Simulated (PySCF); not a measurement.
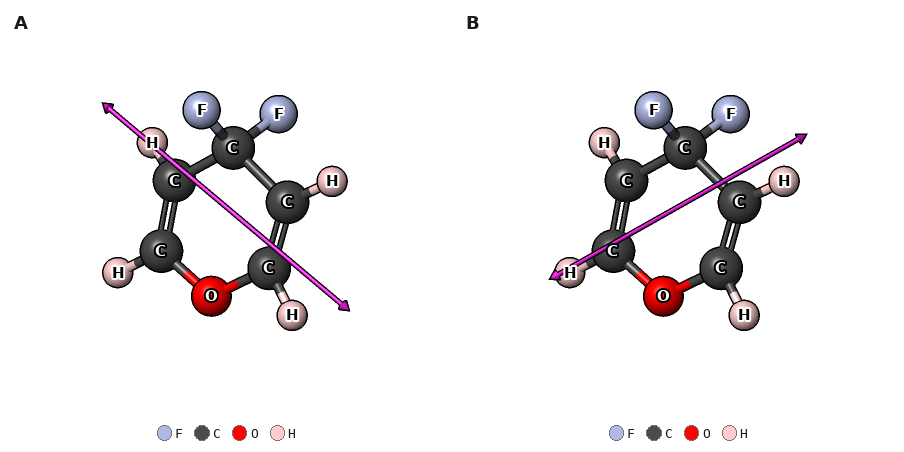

The double arrows show the directions of two transition dipoles from the ground state (lengths mean nothing). Geometry: a distorted geometry made from a computed GFN2-xTB structure, not a minimum. Properties computed with TDDFT PBE0/def2-SVPD, vertical, gas phase, core orbitals frozen in the response (PySCF 2.14.0).

One belongs to singlet state 1 and one to singlet state 3. Which is which?

Answer. A: state 1, 5.68 eV (218 nm), oscillator strength 0.067, mainly HOMO → LUMO (weight 0.94).
B: state 3, 6.72 eV (184 nm), oscillator strength 0.036, mainly HOMO → LUMO+2 (weight 0.69).

Timing: the TDDFT PBE0/def2-SVPD run behind this (12 atoms in its input) took 31 s of wall time on one thread (processor not recorded).
